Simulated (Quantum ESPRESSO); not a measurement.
# GaN (F-43m): cell and dielectric tensors by ph.x

Aim: the relaxed cell of GaN (F-43m) and its electronic and static dielectric tensors, which screen a charged defect from its periodic copies.

Method: Quantum ESPRESSO plane-wave DFT, PBEsol, GBRV 1.5 PBEsol potentials, in Quantum ESPRESSO 7.5.

### 1. The structure

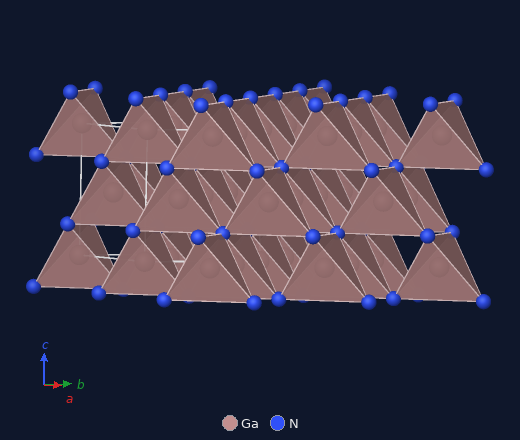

The starting structure, seen slightly off an axis (gallium pink, nitrogen blue). 2×2×1 cells are drawn. This picture shows the conventional cell, with its axes. Some periodic images of atoms are drawn too.

### 2. Relaxing cell and atoms

Linear response needs a structure at rest, so cell and atoms are relaxed first, and a last SCF run takes the basis of the final cell.

pw.in reads:

```
&CONTROL
  calculation = 'vc-relax'
  prefix = 'pwscf'
  outdir = './tmp'
  pseudo_dir = './pseudo'
  tprnfor = .true.
  tstress = .true.
  disk_io = 'low'
  nstep = 70
  forc_conv_thr = 0.00019
  etot_conv_thr = 0.0001
/
&SYSTEM
  ibrav = 0
  A = 3.18198052
  nat = 2
  ntyp = 2
  ecutwfc = 40
  ecutrho = 324
  nbnd = 16
  occupations = 'fixed'
/
&ELECTRONS
  conv_thr = 2d-09
  electron_maxstep = 100
  mixing_beta = 0.5
/
&IONS
  ion_dynamics = 'bfgs'
/
&CELL
  press_conv_thr = 0.3
/
ATOMIC_SPECIES
Ga    69.7230 ga_pbesol_v1.4.uspp.F.UPF
N     14.0070 n_pbesol_v1.2.uspp.F.UPF
CELL_PARAMETERS alat
   0.0000000000    0.7071067802    0.7071067802
   0.7071067802    0.0000000000    0.7071067802
   0.7071067802    0.7071067802    0.0000000000
ATOMIC_POSITIONS alat
Ga     0.0000000000    0.0000000000    0.0000000000
N      0.3535533901    0.3535533901    0.3535533901
K_POINTS automatic
10 10 10 0 0 0
```

Launch:

```
OMP_NUM_THREADS=1 mpirun -n 4 pw.x -nk 4 -in pw.in > pw.out
```

The log of the run:

```text
[shortened: banners, details of potentials and solvers, and blank lines are left out]
     Message from routine setup:
     using ibrav=0 with symmetry is DISCOURAGED, use correct ibrav instead
     K-points division:     npool     =       4
     G-vector sticks info
     bravais-lattice index     =            0
     lattice parameter (alat)  =       6.0131  a.u.
     unit-cell volume          =     153.7355 (a.u.)^3
     number of atoms/cell      =            2
     number of atomic types    =            2
     number of electrons       =        24.00
     number of Kohn-Sham states=           16
     kinetic-energy cutoff     =      40.0000  Ry
     charge density cutoff     =     324.0000  Ry
     scf convergence threshold =      2.0E-09
     mixing beta               =       0.5000
     number of iterations used =            8  plain     mixing
     energy convergence thresh.=      1.0E-04
     force convergence thresh. =      1.9E-04
     press convergence thresh. =      3.0E-01
     Exchange-correlation= SLA  PW   PSX  PSC
                           (   1   4  10   8   0   0   0)
     nstep                     =           70
     crystal axes: (cart. coord. in units of alat)
               a(1) = (   0.000000   0.707107   0.707107 )
               a(2) = (   0.707107   0.000000   0.707107 )
               a(3) = (   0.707107   0.707107   0.000000 )
     PseudoPot. # 1 for Ga read from file:
     ga_pbesol_v1.4.uspp.F.UPF
     Pseudo is Ultrasoft + core correction, Zval = 19.0
[...]
PseudoPot. # 2 for N  read from file:
     n_pbesol_v1.2.uspp.F.UPF
     Pseudo is Ultrasoft + core correction, Zval =  5.0
     atomic species   valence    mass     pseudopotential
     Ga               19.00    69.72300     Ga( 1.00)
     N                 5.00    14.00700     N ( 1.00)
     24 Sym. Ops. (no inversion) found
     site n.     atom                  positions (alat units)
         1        Ga     tau(   1) = (   0.0000000   0.0000000   0.0000000  )
         2        N      tau(   2) = (   0.3535534   0.3535534   0.3535534  )
     number of k points=    47
                       cart. coord. in units 2pi/alat
        k(    1) = (   0.0000000   0.0000000   0.0000000), wk =   0.0020000
        k(    2) = (   0.0707107   0.0707107  -0.0707107), wk =   0.0160000
[...]
Dense  grid:    15089 G-vectors     FFT dimensions: (  36,  36,  36)
     Smooth grid:     5209 G-vectors     FFT dimensions: (  25,  25,  25)
     starting charge      23.0000, renormalised to      24.0000
     Self-consistent Calculation
     iteration #  1     ecut=    40.00 Ry     beta= 0.50
     total energy              =    -432.59849134 Ry
     estimated scf accuracy    <       5.49425266 Ry
     iteration #  2     ecut=    40.00 Ry     beta= 0.50
[...]
total energy              =    -435.16717379 Ry
     estimated scf accuracy    <       0.00000032 Ry
     iteration #  9     ecut=    40.00 Ry     beta= 0.50
[...]
k = 0.0000 0.0000 0.0000 (   645 PWs)   bands (ev):
   -81.7161 -81.7161 -81.7161  -5.1968  -2.6409  -2.6409  -2.6409  -2.3091
    -2.3091  10.7726  10.7726  10.7726  12.4863  21.0133  21.0133  21.0133
          k = 0.0707 0.0707-0.0707 (   649 PWs)   bands (ev):
   -81.7167 -81.7161 -81.7161  -5.0823  -2.6269  -2.6269  -2.6038  -2.3104
    -2.3104   9.6658  10.6638  10.6638  13.3432  20.5055  21.1799  21.1799
     [... the bands of further k-points are left out ...]
     highest occupied, lowest unoccupied level (ev):    10.7726   12.4863
!    total energy              =    -435.16717386 Ry
     estimated scf accuracy    <          1.4E-09 Ry
[...]
convergence has been achieved in   9 iterations
     Forces acting on atoms (cartesian axes, Ry/au):
     atom    1 type  1   force =     0.00000000    0.00000000    0.00000000
     atom    2 type  2   force =    -0.00000000    0.00000000   -0.00000000
     Total force =     0.000000     Total SCF correction =     0.000000
          total   stress  (Ry/bohr**3)                   (kbar)     P=       -5.15
  -0.00003504  -0.00000000  -0.00000000           -5.15       -0.00       -0.00
  -0.00000000  -0.00003504   0.00000000           -0.00       -5.15        0.00
[...]
number of scf cycles    =   1
     number of bfgs steps    =   0
     enthalpy           new  =    -435.1671738566 Ry
     new trust radius        =       0.0021720994 bohr
[...]
new unit-cell volume =    153.33187 a.u.^3 (    22.72144 Ang^3 )
[...]
CELL_PARAMETERS (alat=  6.01307172)
  -0.000000000   0.706487414   0.706487414
   0.706487414  -0.000000000   0.706487414
[...]
ATOMIC_POSITIONS (alat)
Ga               0.0000000000        0.0000000000        0.0000000000
N                0.3532437069        0.3532437069        0.3532437069
[...]
Self-consistent Calculation
[...]
k = 0.0000 0.0000 0.0000 (   645 PWs)   bands (ev):
[...]
k = 0.0708 0.0708-0.0708 (   649 PWs)   bands (ev):
[...]
[... the bands of further k-points are left out ...]
     highest occupied, lowest unoccupied level (ev):    10.8233   12.5564
!    total energy              =    -435.16718350 Ry
[...]
convergence has been achieved in   4 iterations
     Forces acting on atoms (cartesian axes, Ry/au):
[...]
Total force =     0.000000     Total SCF correction =     0.000000
          total   stress  (Ry/bohr**3)                   (kbar)     P=       -0.10
[...]
bfgs converged in   3 scf cycles and   2 bfgs steps
[...]
End of BFGS Geometry Optimization
     Final enthalpy           =    -435.1671834975 Ry
[...]
new unit-cell volume =    153.26488 a.u.^3 (    22.71151 Ang^3 )
[...]
CELL_PARAMETERS (alat=  6.01307172)
[...]
ATOMIC_POSITIONS (alat)
[...]
Self-consistent Calculation
[...]
End of self-consistent calculation
          k = 0.0000 0.0000 0.0000 (   645 PWs)   bands (ev):
   -81.6643 -81.6643 -81.6643  -5.1728  -2.5933  -2.5933  -2.5933  -2.2582
    -2.2582  10.8233  10.8233  10.8233  12.5564  21.0830  21.0830  21.0830
          k = 0.0708 0.0708-0.0708 (   646 PWs)   bands (ev):
   -81.6647 -81.6642 -81.6642  -5.0577  -2.5791  -2.5791  -2.5563  -2.2596
    -2.2596   9.7178  10.7142  10.7142  13.4109  20.5752  21.2502  21.2502
     [... the bands of further k-points are left out ...]
     highest occupied, lowest unoccupied level (ev):    10.8233   12.5564
!    total energy              =    -435.16715819 Ry
[...]
The total energy is the sum of the following terms:
     one-electron contribution =    -336.17098235 Ry
     hartree contribution      =     180.74327339 Ry
     xc contribution           =     -53.47621794 Ry
     ewald contribution        =    -226.26323129 Ry
     convergence has been achieved in  11 iterations
     Forces acting on atoms (cartesian axes, Ry/au):
     atom    1 type  1   force =     0.00000000    0.00000000    0.00000000
     atom    2 type  2   force =     0.00000000   -0.00000000    0.00000000
     Total force =     0.000000     Total SCF correction =     0.000000
          total   stress  (Ry/bohr**3)                   (kbar)     P=       -0.12
  -0.00000083  -0.00000000  -0.00000000           -0.12       -0.00       -0.00
  -0.00000000  -0.00000083   0.00000000           -0.00       -0.12        0.00
[...]
JOB DONE.
```

Wall time 7.6 s (4 MPI ranks of Arm Neoverse V2, shared host); peak memory 0.27 GiB.

The volume goes from 22.78 to 22.71 Å³, a change of -0.3 %.

### 3. Response to a field and to displacements

After an SCF run on the relaxed cell, ph.x solves the response to a uniform field (electronic tensor, Born charges) and to each displacement at the zone centre; dynmat.x imposes the sum rule and adds the polar modes' share, which gives the static tensor.

pw.in reads:

```
&CONTROL
  calculation = 'scf'
  prefix = 'pwscf'
  outdir = './tmp'
  pseudo_dir = './pseudo'
  tprnfor = .true.
  disk_io = 'low'
/
&SYSTEM
  ibrav = 0
  A = 3.17873033
  nat = 2
  ntyp = 2
  ecutwfc = 40
  ecutrho = 324
  nbnd = 16
  occupations = 'fixed'
/
&ELECTRONS
  conv_thr = 2d-09
  electron_maxstep = 100
  mixing_beta = 0.5
/
ATOMIC_SPECIES
Ga    69.7230 ga_pbesol_v1.4.uspp.F.UPF
N     14.0070 n_pbesol_v1.2.uspp.F.UPF
CELL_PARAMETERS alat
   0.0000000000    0.7071067814    0.7071067814
   0.7071067814    0.0000000000    0.7071067814
   0.7071067814    0.7071067814    0.0000000000
ATOMIC_POSITIONS alat
Ga     0.0000000000    0.0000000000    0.0000000000
N      0.3535533907    0.3535533907    0.3535533907
K_POINTS automatic
10 10 10 0 0 0
```

ph.in reads:

```
dielectric tensors
&INPUTPH
  prefix = 'pwscf'
  outdir = './tmp'
  tr2_ph = 1d-15
  epsil = .true.
  trans = .true.
  fildyn = 'dyn'
  alpha_mix(1) = 0.5
/
0.0 0.0 0.0
```

dynmat.in reads:

```
&INPUT
  fildyn = 'dyn'
  asr = 'crystal'
  lperm = .true.
/
```

Launch:

```
OMP_NUM_THREADS=1 mpirun -n 4 pw.x -nk 4 -in pw.in > pw.out
OMP_NUM_THREADS=1 mpirun -n 4 ph.x -nk 4 -in ph.in > ph.out
OMP_NUM_THREADS=1 dynmat.x -in dynmat.in > dynmat.out
```

The log of the run:

```text
[shortened: banners, details of potentials and solvers, and blank lines are left out]
[banner, memory and clock lines left out]
     ./tmp/pwscf.save/
     IMPORTANT: XC functional enforced from input :
     Exchange-correlation= PBESOL
                           (   1   4  10   8   0   0   0)
     Any further DFT definition will be discarded
     Please, verify this is what you really want
     G-vector sticks info
     Number and degeneracy of irreps per q-point
       N         xq(1)         xq(2)         xq(3)   N irreps
       1   0.000000000   0.000000000   0.000000000       2
        3   3
     Calculation of q =    0.0000000   0.0000000   0.0000000
     dielectric tensors
     bravais-lattice index     =            0
     lattice parameter (alat)  =       6.0069  a.u.
     unit-cell volume          =     153.2649 (a.u.)^3
     number of atoms/cell      =            2
     number of atomic types    =            2
     kinetic-energy cut-off    =      40.0000  Ry
     charge density cut-off    =     324.0000  Ry
     convergence threshold     =      1.0E-15
     beta                      =       0.5000
     number of iterations used =            4
     Exchange-correlation= PBESOL
                           (   1   4  10   8   0   0   0)
     crystal axes: (cart. coord. in units of alat)
               a(1) = (  0.0000  0.7071  0.7071 )
               a(2) = (  0.7071  0.0000  0.7071 )
               a(3) = (  0.7071  0.7071  0.0000 )
     Atoms inside the unit cell:
     site n.  atom      mass           positions (alat units)
        1  Ga     69.7230   tau(    1) = (    0.00000    0.00000    0.00000  )
        2  N      14.0070   tau(    2) = (    0.35355    0.35355    0.35355  )
     Computing dynamical matrix for
                    q = (   0.0000000   0.0000000   0.0000000 )
     25 Sym.Ops. (with q -> -q+G )
     G cutoff =  296.1354  (  15089 G-vectors)     FFT grid: ( 36, 36, 36)
     G cutoff =  146.2397  (   5209 G-vectors)  smooth grid: ( 25, 25, 25)
     number of k points=    47
                       cart. coord. in units 2pi/alat
        k(    1) = (   0.0000000   0.0000000   0.0000000), wk =   0.0020000
        k(    2) = (   0.0707107   0.0707107  -0.0707107), wk =   0.0160000
[...]
PseudoPot. # 1 for Ga read from file:
     ga_pbesol_v1.4.uspp.F.UPF
     Pseudo is Ultrasoft + core correction, Zval = 19.0
[...]
PseudoPot. # 2 for N  read from file:
     n_pbesol_v1.2.uspp.F.UPF
     Pseudo is Ultrasoft + core correction, Zval =  5.0
     Mode symmetry, T_d (-43m)  point group:
     Electric field:
     Dielectric constant
     Born effective charges as d Force / d E
     Atomic displacements:
     There are    2 irreducible representations
     Representation     1      3 modes -  To be done
     Representation     2      3 modes -  To be done
     Alpha used in Ewald sum =   2.8000
     Electric Fields Calculation
      thresh= 1.000E-02 alpha_mix =  0.500 |ddv_scf|^2 =  3.190E-08
      thresh= 1.786E-05 alpha_mix =  0.500 |ddv_scf|^2 =  4.278E-09
      thresh= 6.541E-06 alpha_mix =  0.500 |ddv_scf|^2 =  1.128E-10
      thresh= 1.062E-06 alpha_mix =  0.500 |ddv_scf|^2 =  3.387E-12
      thresh= 1.840E-07 alpha_mix =  0.500 |ddv_scf|^2 =  1.632E-14
      thresh= 1.277E-08 alpha_mix =  0.500 |ddv_scf|^2 =  1.640E-15
      thresh= 4.049E-09 alpha_mix =  0.500 |ddv_scf|^2 =  4.217E-17
     End of electric fields calculation
          Dielectric constant in cartesian axis
          (       6.014453388       0.000000000       0.000000000 )
          (       0.000000000       6.014453388       0.000000000 )
          (       0.000000000       0.000000000       6.014453388 )
          Effective charges (d Force / dE) in cartesian axis without acoustic sum rule applied (asr)
           atom    1  Ga    Mean Z*:        2.66202
      Ex  (        2.66202        0.00000        0.00000 )
      Ey  (        0.00000        2.66202        0.00000 )
      Ez  (        0.00000        0.00000        2.66202 )
           atom    2  N     Mean Z*:       -2.65977
      Ex  (       -2.65977        0.00000        0.00000 )
      Ey  (        0.00000       -2.65977        0.00000 )
      Ez  (        0.00000        0.00000       -2.65977 )
          Effective charges Sum: Mean:        0.00225
              0.00225        0.00000        0.00000
              0.00000        0.00225        0.00000
[...]
Effective charges (d Force / dE) in cartesian axis with asr applied:
           atom    1  Ga    Mean Z*:        2.66089
      E*x (        2.66089       -0.00000        0.00000 )
      E*y (       -0.00000        2.66089        0.00000 )
      E*z (        0.00000        0.00000        2.66089 )
           atom    2  N     Mean Z*:       -2.66089
      E*x (       -2.66089        0.00000       -0.00000 )
      E*y (        0.00000       -2.66089       -0.00000 )
      E*z (       -0.00000       -0.00000       -2.66089 )
     Representation #   1 modes #   1   2   3
     Self-consistent Calculation
[...]
Self-consistent Calculation
      thresh= 1.000E-02 alpha_mix =  0.500 |ddv_scf|^2 =  1.652E-05
      thresh= 4.065E-04 alpha_mix =  0.500 |ddv_scf|^2 =  1.955E-06
      thresh= 1.398E-04 alpha_mix =  0.500 |ddv_scf|^2 =  1.017E-08
      thresh= 1.008E-05 alpha_mix =  0.500 |ddv_scf|^2 =  7.353E-11
      thresh= 8.575E-07 alpha_mix =  0.500 |ddv_scf|^2 =  6.732E-12
      thresh= 2.595E-07 alpha_mix =  0.500 |ddv_scf|^2 =  3.289E-13
      thresh= 5.735E-08 alpha_mix =  0.500 |ddv_scf|^2 =  3.031E-15
      thresh= 5.505E-09 alpha_mix =  0.500 |ddv_scf|^2 =  2.086E-17
     End of self-consistent calculation
     Convergence has been achieved
     Number of q in the star =    1
     List of q in the star:
          1   0.000000000   0.000000000   0.000000000
          Dielectric constant in cartesian axis
          (       6.014453388       0.000000000       0.000000000 )
          (       0.000000000       6.014453388       0.000000000 )
          (       0.000000000       0.000000000       6.014453388 )
          Effective charges (d Force / dE) in cartesian axis without acoustic sum rule applied (asr)
           atom    1  Ga    Mean Z*:        2.66202
      Ex  (        2.66202        0.00000        0.00000 )
      Ey  (        0.00000        2.66202        0.00000 )
      Ez  (        0.00000        0.00000        2.66202 )
           atom    2  N     Mean Z*:       -2.65977
      Ex  (       -2.65977        0.00000        0.00000 )
      Ey  (        0.00000       -2.65977        0.00000 )
      Ez  (        0.00000        0.00000       -2.65977 )
          Effective charges Sum: Mean:        0.00225
              0.00225        0.00000        0.00000
              0.00000        0.00225        0.00000
[...]
Effective charges (d Force / dE) in cartesian axis with asr applied:
           atom    1  Ga    Mean Z*:        2.66089
      E*x (        2.66089       -0.00000        0.00000 )
      E*y (       -0.00000        2.66089        0.00000 )
      E*z (        0.00000        0.00000        2.66089 )
           atom    2  N     Mean Z*:       -2.66089
      E*x (       -2.66089        0.00000       -0.00000 )
      E*y (        0.00000       -2.66089       -0.00000 )
      E*z (       -0.00000       -0.00000       -2.66089 )
     Diagonalizing the dynamical matrix
     q = (    0.000000000   0.000000000   0.000000000 )
 **************************************************************************
     freq (    1) =      -0.084053 [THz] =      -2.803696 [cm-1]
     freq (    2) =      -0.084053 [THz] =      -2.803696 [cm-1]
     freq (    3) =      -0.084053 [THz] =      -2.803696 [cm-1]
     freq (    4) =      16.158902 [THz] =     539.002968 [cm-1]
     freq (    5) =      16.158902 [THz] =     539.002968 [cm-1]
     freq (    6) =      16.158902 [THz] =     539.002968 [cm-1]
 **************************************************************************
     Mode symmetry, T_d (-43m)  point group:
     freq (   1-   3) =         -2.8  [cm-1]   --> T_2  G_15 P_4   I+R
     freq (   4-   6) =        539.0  [cm-1]   --> T_2  G_15 P_4   I+R
     INITIALIZATION:
     DIELECTRIC CONSTANT AND EFFECTIVE CHARGES:
     DYNAMICAL MATRIX:
      Additional routines
```

Run time: 54 s. Hardware: 4 MPI ranks; peak memory 0.32 GiB.

dynmat.x ends with

```
# mode   [cm-1]    [THz]      IR
    1     -0.00   -0.0000    0.0000
    2      0.00    0.0000    0.0000
    3      0.00    0.0000    0.0000
    4    538.87   16.1548   14.0050
    5    538.87   16.1548   14.0050
    6    538.87   16.1548   14.0050

Electronic dielectric permittivity tensor (relative, adimensional)
         6.014453    0.000000    0.000000
         0.000000    6.014453    0.000000
         0.000000    0.000000    6.014453

 ... with zone-center polar mode contributions
        10.543735    0.000000   -0.000000
         0.000000   10.543735    0.000000
        -0.000000    0.000000   10.543735
```

Electronic dielectric tensor:

```
6.01 0.00 0.00
0.00 6.01 0.00
0.00 0.00 6.01
```

Static dielectric tensor:

```
10.54  0.00  0.00
 0.00 10.54  0.00
 0.00  0.00 10.54
```

Optical modes at the zone centre without the long-range field (cm⁻¹): 539, 539, 539.

### 4. Results

| Item | Value |
| --- | --- |
| electronic dielectric constant, mean | 6.01 |
| static dielectric constant, mean | 10.54 |
| lowest optical mode | 539 cm⁻¹ |
| highest optical mode without the long-range field | 539 cm⁻¹ |

What this shows: The electrons alone screen by 6.01 on average and the ions raise this to 10.54, so the ions give 43 % of the static constant. All optical modes are real, so the cell is stable against zone-centre distortions; other wavevectors weren't tested. A semilocal functional tends to give too large an electronic constant, the mesh wasn't converged for it, and all is harmonic and at 0 K.

[Logs are printed without paths, hosts, clocks, repeated set-up lines and the standing remarks that a program may print on its own settings, such as how far it seeks lower states.]

[Hosts, paths, dates, database ids (printed as entryN), source tags and the programs' standing remarks are cut or masked in the printed files.]
